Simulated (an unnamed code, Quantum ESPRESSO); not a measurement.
# Charging Ag(111), 5 layers, part 2 of 5

How does the Fermi level of Ag(111), 5 layers move as charge is added against a counter-electrode?

Quantum ESPRESSO 7.5; plane-wave DFT, PBE, GBRV ultrasoft pseudopotentials; geometry by the unnamed code with PAW datasets.

So far. Step 2 (Relaxation with the unnamed code): The relaxation lowers the energy by 2 meV an atom. Held were the atoms numbered 1, 2 and 3; the forces quoted are those on the free ones.

### 3. Ground state: charge -0.0217 e

ESM with bc3 puts vacuum below and a metal electrode at the cell's upper end, z = c/2, which holds the counter charge and sets the zero of potential. tot_charge counts missing electrons, so a negative value adds electrons. The energies and forces that the log prints for charged cells are not used here.

Level of this step: plane-wave DFT, PBE, GBRV ultrasoft pseudopotentials (Quantum ESPRESSO 7.5).

Input file q0.in:

```
&control
  prefix = 'q0'
  outdir = './out'
  pseudo_dir = './pseudo'
  calculation = 'scf'
  tprnfor = .true.
/
&system
  ibrav = 0
  nat = 5
  ntyp = 1
  ecutwfc = 40
  ecutrho = 200
  occupations = 'smearing'
  smearing = 'mv'
  degauss = 0.02
  assume_isolated = 'esm'
  esm_bc = 'bc3'
  tot_charge = -0.0217
/
&electrons
  conv_thr = 1e-08
  mixing_beta = 0.4
  electron_maxstep = 120
  mixing_mode = 'local-TF'
/
ATOMIC_SPECIES
  Ag  107.8682  ag_pbe_v1.4.uspp.F.UPF
CELL_PARAMETERS angstrom
  2.89206673507891 0.00000000002887 0.00000000000000
  1.44603336751446 2.50460326203269 0.00000000000000
  0.00000000000000 0.00000000000000 24.44545040390000
ATOMIC_POSITIONS crystal
  Ag  0.666666666667 0.666666666667 -0.134044839092
  Ag  0.000000000000 0.000000000000 -0.037447617092
  Ag  0.333333333333 0.333333333333 0.059149605008
  Ag  0.666666666667 0.666666666667 0.157402404860
  Ag  -0.000000000000 -0.000000000000 0.256767061446
K_POINTS automatic
  12 12 1 0 0 0
```

Command:

```
OMP_NUM_THREADS=1 mpirun -n 4 pw.x -nk 4 -in q0.in > q0.out
```

Output:

```text
Program PWSCF v.7.5 starts
[citation notice left out]

     Parallel version (MPI & OpenMP), running on       4 processor cores
     Number of MPI processes:                 4
     Threads/MPI process:                     1

     MPI processes distributed on     1 nodes
[...]
Current dimensions of program PWSCF are:
     Max number of different atomic species (ntypx) = 10
     Max number of k-points (npk) =  40000
     Max angular momentum in pseudopotentials (lmaxx) =  4
     Message from routine setup:
     using ibrav=0 with symmetry is DISCOURAGED, use correct ibrav instead

     K-points division:     npool     =       4
     Subspace diagonalization in iterative solution of the eigenvalue problem:
     a serial algorithm will be used

     G-vector sticks info
     --------------------
     sticks:   dense  smooth     PW     G-vecs:    dense   smooth      PW
     Sum         421     313    109                57195    40469    7593

     Using Slab Decomposition

     bravais-lattice index     =            0
     lattice parameter (alat)  =       5.4652  a.u.
     unit-cell volume          =    1194.9284 (a.u.)^3
     number of atoms/cell      =            5
     number of atomic types    =            1
     number of electrons       =        95.02
     number of Kohn-Sham states=           57
     kinetic-energy cutoff     =      40.0000  Ry
     charge density cutoff     =     200.0000  Ry
     scf convergence threshold =      1.0E-08
     mixing beta               =       0.4000
     number of iterations used =            8  local-TF  mixing
     Exchange-correlation=  SLA  PW   PBX  PBC
                           (   1   4   3   4   0   0   0)

     Effective Screening Medium Method
     =================================
     Boundary Conditions: Vacuum-Slab-Metal
     total charge in unit cell        =  -0.0217
     grid points for fit at edges     =        4

     celldm(1)=   5.465214  celldm(2)=   0.000000  celldm(3)=   0.000000
     celldm(4)=   0.000000  celldm(5)=   0.000000  celldm(6)=   0.000000

     crystal axes: (cart. coord. in units of alat)
               a(1) = (   1.000000   0.000000   0.000000 )
               a(2) = (   0.500000   0.866025   0.000000 )
               a(3) = (   0.000000   0.000000   8.452589 )

     reciprocal axes: (cart. coord. in units 2 pi/alat)
               b(1) = (  1.000000 -0.577350  0.000000 )
               b(2) = ( -0.000000  1.154701  0.000000 )
               b(3) = (  0.000000  0.000000  0.118307 )

     PseudoPot. # 1 for Ag read from file:
     ./pseudo/ag_pbe_v1.4.uspp.F.UPF
     Pseudo is Ultrasoft + core correction, Zval = 19.0
     Generated by new atomic code, or converted to UPF format
     Using radial grid of  887 points,  6 beta functions with:
                l(1) =   0
                l(2) =   0
                l(3) =   1
                l(4) =   1
                l(5) =   2
                l(6) =   2
     Q(r) pseudized with  6 coefficients,  rinner =    1.300   1.300   1.300
                                                       1.300   1.300

     atomic species   valence    mass     pseudopotential
     Ag               19.00   107.86820     Ag( 1.00)

      6 Sym. Ops. (no inversion) found

   Cartesian axes

     site n.     atom                  positions (alat units)
         1        Ag     tau(   1) = (   1.0000000   0.5773503  -1.1330259  )
         2        Ag     tau(   2) = (   0.0000000   0.0000000  -0.3165293  )
         3        Ag     tau(   3) = (   0.5000000   0.2886751   0.4999673  )
         4        Ag     tau(   4) = (   1.0000000   0.5773503   1.3304578  )
         5        Ag     tau(   5) = (   0.0000000   0.0000000   2.1703463  )

     number of k points=    19  Marzari-Vanderbilt smearing, width (Ry)=  0.0200
                       cart. coord. in units 2pi/alat
        k(    1) = (   0.0000000   0.0000000   0.0000000), wk =   0.0138889
        k(    2) = (  -0.0000000   0.0962250   0.0000000), wk =   0.0833333
        k(    3) = (  -0.0000000   0.1924501   0.0000000), wk =   0.0833333
        k(    4) = (  -0.0000000   0.2886751   0.0000000), wk =   0.0833333
        k(    5) = (  -0.0000000   0.3849002   0.0000000), wk =   0.0833333
        k(    6) = (  -0.0000000   0.4811252   0.0000000), wk =   0.0833333
        k(    7) = (   0.0000000  -0.5773503   0.0000000), wk =   0.0416667
        k(    8) = (   0.0833333   0.1443376   0.0000000), wk =   0.0833333
        k(    9) = (   0.0833333   0.2405626   0.0000000), wk =   0.1666667
        k(   10) = (   0.0833333   0.3367877   0.0000000), wk =   0.1666667
[...]
k(   19) = (   0.3333333  -0.5773503   0.0000000), wk =   0.0277778

     Dense  grid:    57195 G-vectors     FFT dimensions: (  25,  25, 216)

     Smooth grid:    40469 G-vectors     FFT dimensions: (  24,  24, 192)

     Initial potential from superposition of free atoms

     starting charge      92.4998, renormalised to      95.0217

     negative rho (up, down):  2.491E-03 0.000E+00
     Starting wfcs are   65 randomized atomic wfcs

     Self-consistent Calculation

     iteration #  1     ecut=    40.00 Ry     beta= 0.40
     Davidson diagonalization with overlap
     c_bands:  2 eigenvalues not converged
     c_bands:  3 eigenvalues not converged
     c_bands:  2 eigenvalues not converged
     ethr =  1.00E-02,  avg # of iterations = 12.4

     negative rho (up, down):  6.073E-02 0.000E+00

     total energy              =   -1477.38787900 Ry
     estimated scf accuracy    <      19.61716026 Ry

     iteration #  2     ecut=    40.00 Ry     beta= 0.40
[...]
negative rho (up, down):  3.586E-02 0.000E+00

[...]
total energy              =   -1476.56400272 Ry
     estimated scf accuracy    <     152.90810524 Ry

     iteration #  3     ecut=    40.00 Ry     beta= 0.40
[...]
negative rho (up, down):  5.010E-02 0.000E+00

[...]
total energy              =   -1477.42855131 Ry
     estimated scf accuracy    <       5.37268155 Ry

     iteration #  4     ecut=    40.00 Ry     beta= 0.40
[...]
negative rho (up, down):  3.753E-02 0.000E+00

[...]
total energy              =   -1478.31347400 Ry
[...]
iteration # 14     ecut=    40.00 Ry     beta= 0.40
[...]
negative rho (up, down):  1.692E-02 0.000E+00

[...]
total energy              =   -1478.31765701 Ry
     estimated scf accuracy    <       0.01808015 Ry

[...]
iteration # 33     ecut=    40.00 Ry     beta= 0.40
[...]
c_bands:  1 eigenvalues not converged
[...]
negative rho (up, down):  1.927E-03 0.000E+00

[...]
total energy              =   -1478.06485813 Ry
     estimated scf accuracy    <       0.00002582 Ry

     iteration # 34     ecut=    40.00 Ry     beta= 0.40
[...]
c_bands:  1 eigenvalues not converged
[...]
negative rho (up, down):  1.858E-03 0.000E+00

[...]
total energy              =   -1478.06184929 Ry
     estimated scf accuracy    <       0.00003766 Ry

     iteration # 35     ecut=    40.00 Ry     beta= 0.40
[...]
c_bands:  1 eigenvalues not converged
[...]
negative rho (up, down):  1.833E-03 0.000E+00

[...]
total energy              =   -1478.06042688 Ry
     estimated scf accuracy    <       0.00000082 Ry

     iteration # 36     ecut=    40.00 Ry     beta= 0.40
[...]
c_bands:  1 eigenvalues not converged
[...]
negative rho (up, down):  1.821E-03 0.000E+00

[...]
total energy              =   -1478.06119379 Ry
     estimated scf accuracy    <       0.00000065 Ry

     iteration # 37     ecut=    40.00 Ry     beta= 0.40
[...]
c_bands:  1 eigenvalues not converged
[...]
negative rho (up, down):  1.825E-03 0.000E+00

[...]
total energy              =   -1478.06137930 Ry
     estimated scf accuracy    <       0.00000016 Ry

     iteration # 38     ecut=    40.00 Ry     beta= 0.40
[...]
c_bands:  1 eigenvalues not converged
[...]
negative rho (up, down):  1.838E-03 0.000E+00

[...]
total energy              =   -1478.06132767 Ry
     estimated scf accuracy    <       0.00000009 Ry

     iteration # 39     ecut=    40.00 Ry     beta= 0.40
[...]
negative rho (up, down):  1.852E-03 0.000E+00

[...]
total energy              =   -1478.06131622 Ry
     estimated scf accuracy    <       0.00000004 Ry

     iteration # 40     ecut=    40.00 Ry     beta= 0.40
[...]
negative rho (up, down):  1.843E-03 0.000E+00

[...]
End of self-consistent calculation

          k = 0.0000 0.0000 0.0000 (  5193 PWs)   bands (ev):

   -94.2030 -94.1772 -94.0885 -93.9941 -93.9627 -57.7005 -57.6566 -57.6167
   -57.6167 -57.5933 -57.5933 -57.5557 -57.4900 -57.4900 -57.4464 -57.4144
   -57.4144 -57.4123 -57.3839 -57.3839  -9.6438  -9.0029  -8.4777  -8.3274
    -8.2716  -7.0014  -6.9677  -6.9415  -6.9415  -6.8394  -6.8394  -6.8163
    -6.8163  -6.6473  -6.6473  -6.5967  -6.5967  -6.4358  -5.9219  -5.9219
    -5.8760  -5.8760  -5.6261  -5.6261  -5.3914  -5.3914  -5.2055  -5.2055
    -5.0096  -3.0149  -2.1358   0.4988   1.6268   2.0774   3.5718   3.7756
     6.2973

          k =-0.0000 0.0962 0.0000 (  5195 PWs)   bands (ev):

   -94.2023 -94.1764 -94.0877 -93.9933 -93.9619 -57.6985 -57.6556 -57.6254
   -57.6188 -57.6020 -57.5954 -57.5550 -57.4980 -57.4920 -57.4458 -57.4225
   -57.4165 -57.4116 -57.3921 -57.3860  -9.4550  -8.8218  -8.3502  -8.1808
    -8.1231  -7.0915  -7.0158  -6.9771  -6.8857  -6.8510  -6.8174  -6.7528
    -6.7344  -6.7277  -6.6377  -6.5609  -6.5293  -6.5027  -6.0009  -5.9985
    -5.9388  -5.8582  -5.7785  -5.6258  -5.5353  -5.3979  -5.3904  -5.1987
    -4.4996  -2.7194  -1.7263   0.6620   1.7919   2.1997   3.7262   3.9270
     6.4582

          k =-0.0000 0.1925 0.0000 (  5151 PWs)   bands (ev):

   -94.2002 -94.1743 -94.0857 -93.9913 -93.9599 -57.6929 -57.6544 -57.6465
   -57.6250 -57.6245 -57.6011 -57.5540 -57.5191 -57.4975 -57.4453 -57.4429
   -57.4221 -57.4141 -57.4093 -57.3916  -8.9420  -8.3679  -8.0622  -7.8713
    -7.7431  -7.3169  -7.1637  -7.1254  -7.0114  -6.8614  -6.7702  -6.6523
    -6.6365  -6.5608  -6.5411  -6.4677  -6.3995  -6.3653  -6.2377  -6.1302
    -6.0480  -5.9791  -5.8501  -5.7251  -5.6312  -5.3901  -5.1824  -5.0972
    -3.8085  -2.0121  -0.7342   1.1508   2.2837   2.5837   4.1994   4.3841
     6.9281

          k =-0.0000 0.2887 0.0000 (  5136 PWs)   bands (ev):

   -94.1973 -94.1714 -94.0830 -93.9885 -93.9571 -57.6872 -57.6799 -57.6561
   -57.6470 -57.6324 -57.6089 -57.5545 -57.5471 -57.5050 -57.4742 -57.4440
   -57.4415 -57.4297 -57.4067 -57.3992  -8.3773  -8.0618  -7.9654  -7.7470
    -7.6781  -7.4747  -7.3699  -7.1434  -7.0403  -6.8129  -6.7343  -6.6039
    -6.5575  -6.3615  -6.3231  -6.2345  -6.1921  -6.1094  -6.0727  -5.9994
    -5.8603  -5.8052  -5.7210  -5.6118  -5.6049  -5.3886  -5.1632  -4.5428
    -2.9886  -1.0891   0.5454   1.9637   3.0769   3.2915   4.9966   5.1517
     7.3965

          k =-0.0000 0.3849 0.0000 (  5104 PWs)   bands (ev):

   -94.1944 -94.1685 -94.0802 -93.9856 -93.9542 -57.7122 -57.6883 -57.6782
   -57.6432 -57.6402 -57.6166 -57.5742 -57.5555 -57.5123 -57.5035 -57.4737
   -57.4392 -57.4372 -57.4067 -57.4039  -8.2629  -8.1663  -8.0467  -8.0111
    -7.8169  -7.6745  -7.6249  -7.1287  -6.9857  -6.8538  -6.6891  -6.5458
    -6.3762  -6.3702  -6.0422  -5.9557  -5.7082  -5.6939  -5.6096  -5.5572
    -5.4342  -5.4296  -5.3777  -5.3012  -5.1580  -5.1327  -4.7355  -3.5846
    -1.9444  -0.0019   1.9392   3.0785   4.0347   4.3046   4.5823   5.2322
     6.0775

          k =-0.0000 0.4811 0.0000 (  5072 PWs)   bands (ev):

   -94.1923 -94.1664 -94.0782 -93.9836 -93.9522 -57.7345 -57.7096 -57.6768
   -57.6458 -57.6404 -57.6223 -57.5914 -57.5570 -57.5246 -57.5178 -57.4952
   -57.4427 -57.4376 -57.4123 -57.4020  -8.3873  -8.3104  -8.2070  -8.1744
    -7.9494  -7.8453  -7.7916  -7.2335  -7.0538  -6.9743  -6.7718  -6.4252
    -6.3015  -6.1532  -5.9284  -5.7110  -5.5404  -5.4865  -5.3017  -5.2419
    -5.2325  -5.1878  -5.0738  -5.0310  -5.0026  -3.5728  -3.0717  -2.1532
    -0.7650   0.7645   2.0933   2.5976   3.2016   4.0060   4.6472   5.2747
     5.5483

[...]
the Fermi energy is    -2.2363 ev

!    total energy              =   -1478.06132450 Ry
     estimated scf accuracy    <          9.1E-09 Ry
     smearing contrib. (-TS)   =      -0.00005608 Ry
     internal energy E=F+TS    =   -1478.06126842 Ry

     The total energy is F=E-TS. E is the sum of the following terms:
     one-electron contribution = -146279.63468359 Ry
     hartree contribution      =   73120.63181279 Ry
     xc contribution           =    -144.86266777 Ry
     ewald contribution        =   71825.80427015 Ry

     convergence has been achieved in  40 iterations

     negative rho (up, down):  1.843E-03 0.000E+00

     Forces acting on atoms (cartesian axes, Ry/au):

     atom    1 type  1   force =     0.00000000    0.00000000   -0.00690616
     atom    2 type  1   force =     0.00000000    0.00000000    0.00194299
     atom    3 type  1   force =     0.00000000    0.00000000    0.00435163
     atom    4 type  1   force =     0.00000000    0.00000000   -0.00023186
     atom    5 type  1   force =     0.00000000    0.00000000    0.00067290

     Total force =     0.008421     Total SCF correction =     0.001199
     SCF correction compared to forces is large: reduce conv_thr to get better values

[...]
=------------------------------------------------------------------------------=
   JOB DONE.
=------------------------------------------------------------------------------=
[...]
```

This step gave:

| Item | Value |
| --- | --- |
| Fermi energy | -2.236 eV |
| vacuum line at the lower end of the cell, over the Fermi level | 4.477 eV |
| slope of the potential above | -0.5398 eV/Å |
| vacuum line at the upper end of the cell, over the Fermi level | 2.237 eV |

The potential energy, planar mean oscillates, so the rows of the table below give means over windows of 2.43 Å about each position, cut where the curve ends. Its maxima inside the range that stand out by 2 % of the span (Å: eV): -2.1: 0.705, 0.2: 0.802, 2.6: 1.02, 5.1: 1.10, 8.5: 4.03. Its minima: -3.3: -22.6, -0.9: -22.8, 1.5: -22.6, 3.9: -22.8, 6.2: -22.4.

Electrostatic potential energy of an electron; zero at the Fermi level. Table of potential energy, planar mean by z; means over each step:

```
 z (Å)  potential energy, planar mean (eV)
-11.01                                4.48
 -8.58                                4.48
 -6.15                                4.37
 -3.72                               -7.71
 -1.29                               -8.69
  1.14                               -8.54
  3.57                               -8.55
  6.00                               -8.36
  8.43                                3.51
 10.86                                2.97
```

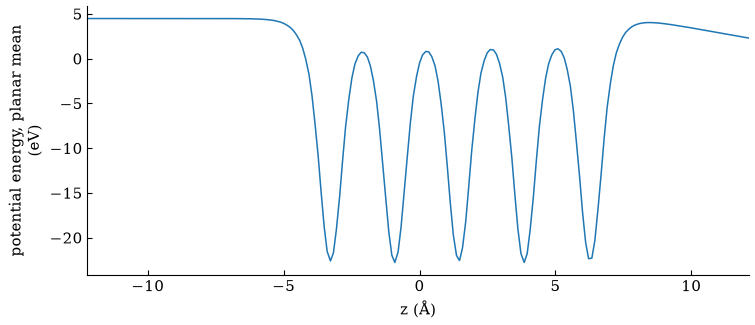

Potential energy, planar mean, plotted against z.

The run needed 40 iterations to bring the estimated error under 1e-08 Ry.

Inside the slab this potential holds the local part of the pseudopotentials, which can be repulsive at the nuclei; only its value in the vacuum has a meaning of its own.

Gauss's law asks for a slope of 180.95 q/A = -0.542 eV/Å in the gap; the run gives -0.540.

### 4. Ground state: charge -0.0109 e

The charge is stepped; where the run before has converged, its density is the start.

q1.in, as its differences from the input of step 3:

```diff
@@ -1,3 +1,3 @@
 &control
-  prefix = 'q0'
+  prefix = 'q1'
   outdir = './out'
@@ -18,3 +18,3 @@
   esm_bc = 'bc3'
-  tot_charge = -0.0217
+  tot_charge = -0.0109
 /
@@ -25,2 +25,3 @@
   mixing_mode = 'local-TF'
+  startingpot = 'file'
 /
```

Command:

```
cp -r out/q0.save out/q1.save
OMP_NUM_THREADS=1 mpirun -n 4 pw.x -nk 4 -in q1.in > q1.out
```

Output:

```text
[banner, memory and clock lines left out]
Program PWSCF v.7.5 starts
[...]
Message from routine setup:
[...]
number of electrons       =        95.01
     number of Kohn-Sham states=           57
     kinetic-energy cutoff     =      40.0000  Ry
     charge density cutoff     =     200.0000  Ry
[...]
number of k points=    19  Marzari-Vanderbilt smearing, width (Ry)=  0.0200
[...]
Dense  grid:    57195 G-vectors     FFT dimensions: (  25,  25, 216)
[...]
The initial density is read from file :
[...]
negative rho (up, down):  1.843E-03 0.000E+00
     Starting wfcs are   65 randomized atomic wfcs
[...]
negative rho (up, down):  1.903E-03 0.000E+00
[...]
estimated scf accuracy    <       0.45437757 Ry
[...]
negative rho (up, down):  2.472E-03 0.000E+00
[...]
estimated scf accuracy    <       0.24511901 Ry
[...]
negative rho (up, down):  1.539E-03 0.000E+00
[...]
estimated scf accuracy    <       0.02798428 Ry
[...]
negative rho (up, down):  8.432E-04 0.000E+00
[...]
estimated scf accuracy    <       0.00525750 Ry
[...]
negative rho (up, down):  7.823E-04 0.000E+00
[...]
estimated scf accuracy    <       0.00530765 Ry
[...]
negative rho (up, down):  7.928E-04 0.000E+00
[...]
estimated scf accuracy    <       0.00111129 Ry
[...]
negative rho (up, down):  8.428E-04 0.000E+00
[...]
estimated scf accuracy    <       0.00072910 Ry
[...]
negative rho (up, down):  1.050E-03 0.000E+00
[...]
estimated scf accuracy    <       0.00007858 Ry
[...]
negative rho (up, down):  1.039E-03 0.000E+00
[...]
estimated scf accuracy    <       0.00003574 Ry
[...]
negative rho (up, down):  1.540E-03 0.000E+00
[...]
estimated scf accuracy    <       0.00004288 Ry
[...]
negative rho (up, down):  1.611E-03 0.000E+00
[...]
estimated scf accuracy    <       0.00004162 Ry
[...]
negative rho (up, down):  1.835E-03 0.000E+00
[...]
estimated scf accuracy    <       0.00005287 Ry
[...]
negative rho (up, down):  1.874E-03 0.000E+00
[...]
estimated scf accuracy    <       0.00000904 Ry
[...]
negative rho (up, down):  1.875E-03 0.000E+00
[...]
estimated scf accuracy    <       0.00000054 Ry
[...]
negative rho (up, down):  1.884E-03 0.000E+00
[...]
estimated scf accuracy    <       0.00000034 Ry
[...]
negative rho (up, down):  1.898E-03 0.000E+00
[...]
estimated scf accuracy    <       0.00000006 Ry
[...]
negative rho (up, down):  1.910E-03 0.000E+00
[...]
estimated scf accuracy    <       0.00000002 Ry
[...]
negative rho (up, down):  1.913E-03 0.000E+00
[...]
estimated scf accuracy    <       0.00000003 Ry
[...]
negative rho (up, down):  1.914E-03 0.000E+00
[...]
the Fermi energy is    -3.3611 ev
!    total energy              =   -1478.05857904 Ry
     estimated scf accuracy    <          7.4E-09 Ry
     smearing contrib. (-TS)   =      -0.00002093 Ry
     internal energy E=F+TS    =   -1478.05855811 Ry
[...]
one-electron contribution = -146271.78717306 Ry
     hartree contribution      =   73112.78351121 Ry
     xc contribution           =    -144.85916641 Ry
     ewald contribution        =   71825.80427015 Ry
     convergence has been achieved in  19 iterations
     negative rho (up, down):  1.914E-03 0.000E+00
[...]
Total force =     0.008386     Total SCF correction =     0.001115
[...]
```

This step gave:

```
Fermi energy                                                   : -3.361 eV
vacuum line at the lower end of the cell, over the Fermi level : 4.480 eV
slope of the potential above                                   : -0.2711 eV/Å
vacuum line at the upper end of the cell, over the Fermi level : 3.362 eV
```

The electrode's potential over the Fermi level goes from 2.237 to 3.362 eV, the far face's from 4.477 to 4.480 eV.

[end of part 2 of 5]

[Logs are printed without paths, hosts, clocks, repeated set-up lines and the standing remarks that a program may print on its own settings, such as how far it seeks lower states.]

[Hosts, paths, dates, database ids (printed as entryN), source tags and the programs' standing remarks are cut or masked in the printed files.]

[Maps of the electrostatic potential energy from the unnamed code leave out the sawtooth potential of an applied field or a dipole correction, so their vacuum need not be flat; planar profiles and work functions include it.]
